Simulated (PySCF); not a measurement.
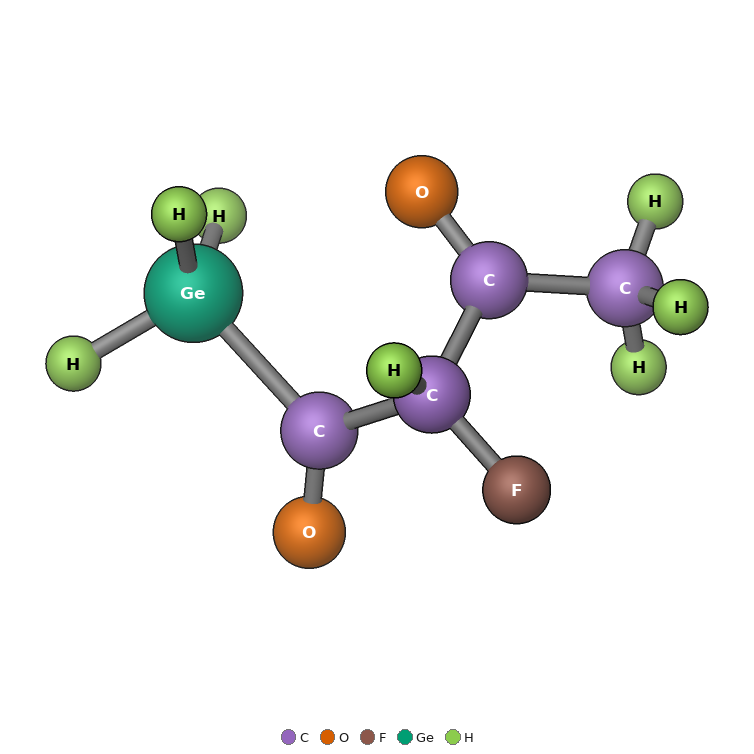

The computed structure is the end point of a GFN2-xTB optimisation. No frequency run is at hand to confirm it as a minimum. Level of theory: B3LYP/def2-SVPD, gas phase (PySCF 2.14.0). Excitations: vertical, linear response.

What does the calculation give?

The species is C4H7FGeO2 (`CC(=O)[C@H](F)[C](=O)[GeH3]`).
- dipole moment: 2.76 D
- HOMO energy (Kohn–Sham orbital): −7.08 eV
- LUMO energy (Kohn–Sham orbital): −2.11 eV
- HOMO–LUMO gap: 4.96 eV
- mean static polarisability: 85.6 bohr³
- lowest vertical singlet excitation: 3.52 eV
- its oscillator strength: 0.003
- brightest of the 8 lowest singlets: 6.75 eV
- its oscillator strength: 0.04

The geometry is semi-empirical. Around Ge such bond lengths and angles can be off by a tenth of an ångström or more and by several degrees, and values that hang on the shape move with them.

Timing: the TDDFT B3LYP/def2-SVPD run behind this (15 atoms in its input) took 39 s of wall time on one thread of Intel Xeon 6975P-C, with a peak memory of 0.92 GiB. The host was shared, so the time is rough.
